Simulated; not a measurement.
# H2InO with multiplicity 2: molecular dynamics

Aim: follow the molecule's vibrations and see whether its bonds hold. The start is relaxed first. Runs: 150 steps of 0.5 fs under a Langevin thermostat at 500 K; 150 steps of 0.5 fs at constant energy, with velocities drawn for 1000 K. SMILES of the start: [OH][InH].

Program: an electronic-structure code. Level of theory: UHF/def2-SVP. These are calculated values, not measurements.

## Step 1: The structure to begin with

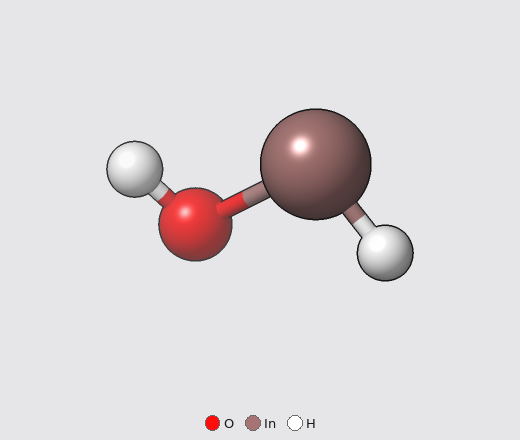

The starting structure, seen from a chosen angle (oxygen red, indium brown, hydrogen white).

As a file:

```xyz
4

O    -0.3997   -0.7323    0.2561
In    0.4721    0.6777   -0.0515
H     0.2739   -1.2491    0.5364
H    -0.2907    1.2434   -0.7613
```

## Step 2: Relaxing the start

The input, input.yaml:

```yaml
crystal:
  periodic: [false, false, false]
  atoms:
    - { symbol: O, position_ang: [-0.3997, -0.7323, 0.2561] }
    - { symbol: In, position_ang: [0.4721, 0.6777, -0.0515] }
    - { symbol: H, position_ang: [0.2739, -1.2491, 0.5364] }
    - { symbol: H, position_ang: [-0.2907, 1.2434, -0.7613] }
magnetization:
  spin_polarized: true
  initial_magnetization: 1
basis:
  gaussian: { orbitals: def2-SVP }
hamiltonian:
  xc: hf
relax:
  f_tol: 0.02
  max_steps: 40
```

On the command line:

```console
$ dft run input.yaml --threads 1 --pin off --max-ram 2048MiB --backend cpu --events-out ev --progress --plain --runs-dir out
```

Log, cut to the lines that bear on the results:

```text
Warning: RAYON_NUM_THREADS=1 ignored (pool sized by the plan → 1); use --threads N
[...]
Functional definition: HF
[...]
614 factors; integrals over basis functions are off by at most 3.0e-4 eV
[...]
mean field -7207.95188966 eV, -264.8873462196 hartree, gradient 1.6e-5 eV, S^2 0.754429; 0 other end points of the search recorded, 0 dependent functions left out
[...]
reference -7207.95188966 eV, -264.8873462196 hartree; 16, 15 occupied and 34, 35 virtual orbitals, 614 factors
relax step   1: F+E_penalty+E_count = -7207.95188966 eV  Δ(F+E_penalty+E_count) = +0.000e0 eV  max|allowed force component| = 2.143e1 eV/Å  Δτ_max = 0.0000 Å  (34 SCF iters, accepted)
[...]
relax step   3: F+E_penalty+E_count = -7214.66752067 eV  Δ(F+E_penalty+E_count) = -1.381e0 eV  max|allowed force component| = 1.561e0 eV/Å  Δτ_max = 0.1970 Å  (34 SCF iters, accepted)
[...]
relax step   5: F+E_penalty+E_count = -7215.04699691 eV  Δ(F+E_penalty+E_count) = -3.840e-2 eV  max|allowed force component| = 3.738e-1 eV/Å  Δτ_max = 0.1467 Å  (30 SCF iters, accepted)
[...]
relax step   7: F+E_penalty+E_count = -7215.06726190 eV  Δ(F+E_penalty+E_count) = -5.708e-3 eV  max|allowed force component| = 7.670e-2 eV/Å  Δτ_max = 0.0404 Å  (29 SCF iters, accepted)
[...]
relax step   8: F+E_penalty+E_count = -7215.06755289 eV  Δ(F+E_penalty+E_count) = -2.910e-4 eV  max|allowed force component| = 2.480e-2 eV/Å  Δτ_max = 0.0059 Å  (29 SCF iters, accepted)
[...]
relax step   9: F+E_penalty+E_count = -7215.06757054 eV  Δ(F+E_penalty+E_count) = -1.765e-5 eV  max|allowed force component| = 7.812e-4 eV/Å  Δτ_max = 0.0008 Å  (22 SCF iters, accepted)
614 factors; integrals over basis functions are off by at most 4.6e-4 eV
[...]
mean field -7215.06757054 eV, -265.1488426690 hartree, gradient 2.4e-5 eV, S^2 0.765763; 1 other end points of the search recorded, 0 dependent functions left out
[...]
reference -7215.06757054 eV, -265.1488426690 hartree; 16, 15 occupied and 34, 35 virtual orbitals, 614 factors
Total energy: -7215.06757054 eV, -265.1488426690 hartree
Atom 0 at    -0.263974    -1.006399     0.308950 Å, force    -0.000175     0.000781    -0.000434 eV/Å
Atom 1 at     0.572830     0.763064    -0.094266 Å, force    -0.000261    -0.000324     0.000022 eV/Å
Atom 2 at     0.199754    -1.656115     0.812830 Å, force     0.000374    -0.000529     0.000413 eV/Å
Atom 3 at    -0.453010     1.839150    -1.047814 Å, force     0.000062     0.000073    -0.000002 eV/Å
Dipole moment:     0.460894     0.169230     0.137215 e Å
```

It took 6.8 s on 1 thread of Arm Neoverse V2, shared host; peak memory 0.1 GiB.

Relaxation path:

| step | energy from step 1 (eV) | largest force component (eV/Å) |
| --- | --- | --- |
| 1 | 0.0000 | 21.4254 |
| 2 | -5.3347 | 6.0962 |
| 3 | -6.7156 | 1.5612 |
| 4 | -7.0567 | 0.8535 |
| 5 | -7.0951 | 0.3738 |
| 6 | -7.1097 | 0.3806 |
| 7 | -7.1154 | 0.0767 |
| 8 | -7.1157 | 0.0248 |
| 9 | -7.1157 | 0.0008 |

Step 1 is the start.

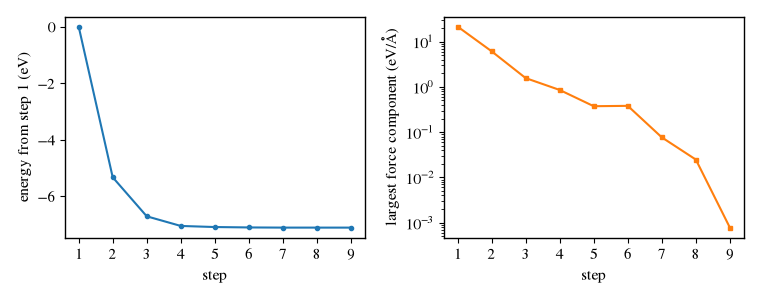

Energy and largest force along the relaxation.

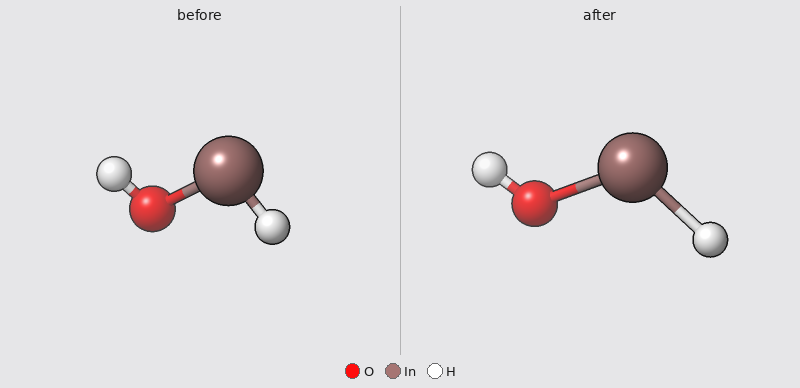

The structure before (left) and after (right), drawn at the same scale.

After: Bond lengths: O1–In2 1.998 Å, O1–H3 0.944 Å, In2–H4 1.766 Å. Angles: O1–In2–H4 113.9°, In2–O1–H3 120.8°.

Pairs that crossed the distance rule for bonds on the way: moved apart In2–H3.

## Step 3: Run 1

150 steps of 0.5 fs under a Langevin thermostat at 500 K, from the relaxed start.

The input, input.yaml:

```yaml
crystal:
  periodic: [false, false, false]
  atoms:
    - { symbol: O, position_ang: [-0.263974, -1.006399, 0.30895] }
    - { symbol: In, position_ang: [0.57283, 0.763064, -0.094266] }
    - { symbol: H, position_ang: [0.199754, -1.656115, 0.81283] }
    - { symbol: H, position_ang: [-0.45301, 1.83915, -1.047814] }
magnetization:
  spin_polarized: true
  initial_magnetization: 1
basis:
  gaussian: { orbitals: def2-SVP }
hamiltonian:
  xc: hf
md:
  timestep: 0.5
  n_steps: 150
  ensemble: nvt_langevin
  temperature: 500.0
  initial_velocities: maxwell_boltzmann
  seed: 123229
  friction: 0.005
```

On the command line:

```console
$ dft run input.yaml --threads 1 --pin off --max-ram 2048MiB --backend cpu --events-out ev --progress --plain --runs-dir out
```

Log, cut to the lines that bear on the results:

```text
Warning: RAYON_NUM_THREADS=1 ignored (pool sized by the plan → 1); use --threads N
[...]
[... 1 set-up line as earlier in the session ...]
[...]
617 factors; integrals over basis functions are off by at most 2.6e-4 eV
[...]
mean field -7215.06756397 eV, -265.1488424273 hartree, gradient 1.9e-5 eV, S^2 0.765763; 0 other end points of the search recorded, 0 dependent functions left out
[...]
reference -7215.06756397 eV, -265.1488424273 hartree; 16, 15 occupied and 34, 35 virtual orbitals, 617 factors
md step     0: t =     0.00 fs  T =   375.0 K  F+E_penalty+E_count = -7215.06756397 eV  E_kin = 0.193890 eV  (49 SCF iters)
[...]
md step    19: t =     9.50 fs  T =   283.1 K  F+E_penalty+E_count = -7215.03830868 eV  E_kin = 0.146375 eV  (42 SCF iters)
[...]
md step    38: t =    19.00 fs  T =   226.1 K  F+E_penalty+E_count = -7215.03076487 eV  E_kin = 0.116887 eV  (45 SCF iters)
[...]
md step    57: t =    28.50 fs  T =   293.4 K  F+E_penalty+E_count = -7215.03314547 eV  E_kin = 0.151710 eV  (43 SCF iters)
[...]
md step    74: t =    37.00 fs  T =   333.9 K  F+E_penalty+E_count = -7215.02979946 eV  E_kin = 0.172661 eV  (31 SCF iters)
md step    75: t =    37.50 fs  T =   303.6 K  F+E_penalty+E_count = -7215.02874053 eV  E_kin = 0.156970 eV  (31 SCF iters)
```

## Step 4: More of the same log: dynamics from the start

The log, continued, cut to the lines that bear on the results:

```text
md step    76: t =    38.00 fs  T =   290.3 K  F+E_penalty+E_count = -7215.02747109 eV  E_kin = 0.150081 eV  (31 SCF iters)
[...]
md step    94: t =    47.00 fs  T =   202.8 K  F+E_penalty+E_count = -7215.02983724 eV  E_kin = 0.104861 eV  (30 SCF iters)
[...]
md step   112: t =    56.00 fs  T =   183.8 K  F+E_penalty+E_count = -7215.05055770 eV  E_kin = 0.095016 eV  (29 SCF iters)
[...]
md step   130: t =    65.00 fs  T =   115.7 K  F+E_penalty+E_count = -7215.03796611 eV  E_kin = 0.059800 eV  (35 SCF iters)
[...]
md step   148: t =    74.00 fs  T =    85.5 K  F+E_penalty+E_count = -7215.03092257 eV  E_kin = 0.044185 eV  (35 SCF iters)
[...]
md step   149: t =    74.50 fs  T =   103.9 K  F+E_penalty+E_count = -7215.03230032 eV  E_kin = 0.053702 eV  (35 SCF iters)
[...]
md step   150: t =    75.00 fs  T =   109.8 K  F+E_penalty+E_count = -7215.03409567 eV  E_kin = 0.056771 eV  (52 SCF iters)
Total energy: -7215.03409567 eV, -265.1476124900 hartree
Atom 0 at    -0.604236    -0.807369    -0.022916 Å, force    -0.372400    -0.170689    -0.332000 eV/Å
Atom 1 at     0.600201     0.754986    -0.129946 Å, force     0.388965     0.268463     0.359966 eV/Å
Atom 2 at    -0.803991    -1.263336     0.774460 Å, force     0.069034    -0.104241     0.198043 eV/Å
Atom 3 at     0.514408     1.819058    -1.515440 Å, force    -0.085599     0.006467    -0.226009 eV/Å
Dipole moment:     0.227992     0.161259     0.311822 e Å
```

Run time: 87 s. Hardware: 1 thread of Arm Neoverse V2, shared host; peak memory 0.098 GiB.

## Step 5: The trajectory

The trajectory, every 11 steps (energies from step 0):

| time (fs) | T (K) | potential energy change (meV/atom) |
| --- | --- | --- |
| 0.0 | 375 | 0.0 |
| 5.5 | 295 | 3.7 |
| 11.0 | 292 | 8.7 |
| 16.5 | 179 | 11.0 |
| 22.0 | 224 | 13.2 |
| 27.5 | 271 | 7.5 |
| 33.0 | 240 | 12.4 |
| 38.5 | 284 | 10.6 |
| 44.0 | 221 | 14.7 |
| 49.5 | 209 | 9.6 |
| 55.0 | 192 | 5.7 |
| 60.5 | 166 | 5.0 |
| 66.0 | 89 | 7.7 |
| 71.5 | 97 | 9.7 |
| 75.0 | 110 | 8.4 |

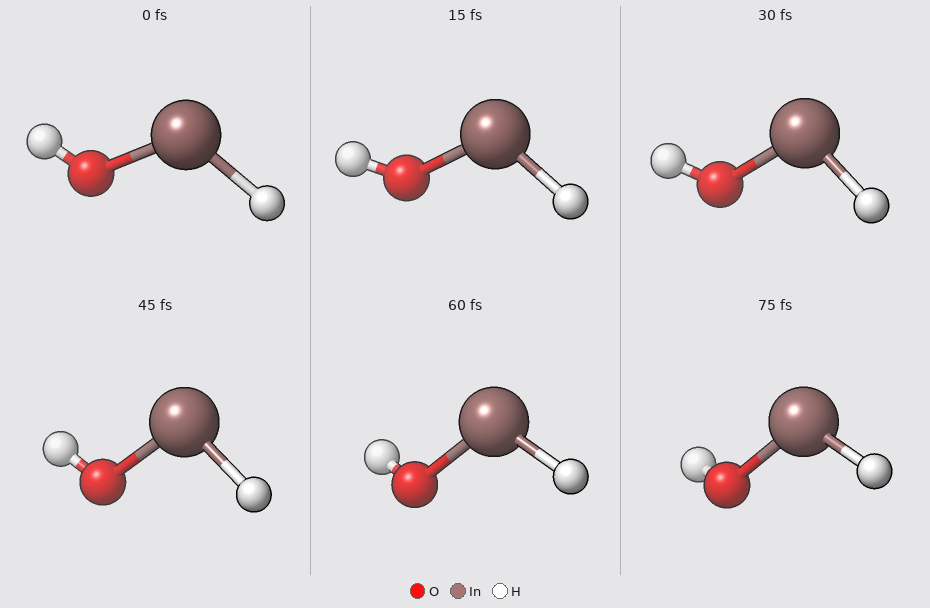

Six frames of the run, seen from a chosen angle. Sticks join atoms within a bonding distance in each frame.

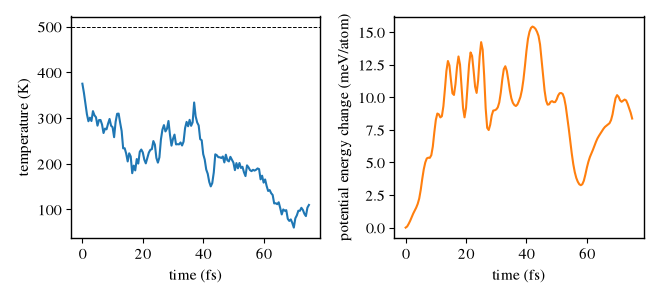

Time series of the run, each on its own scale. The dashed line is the set temperature.

(Part 1 of 2 ends here.)
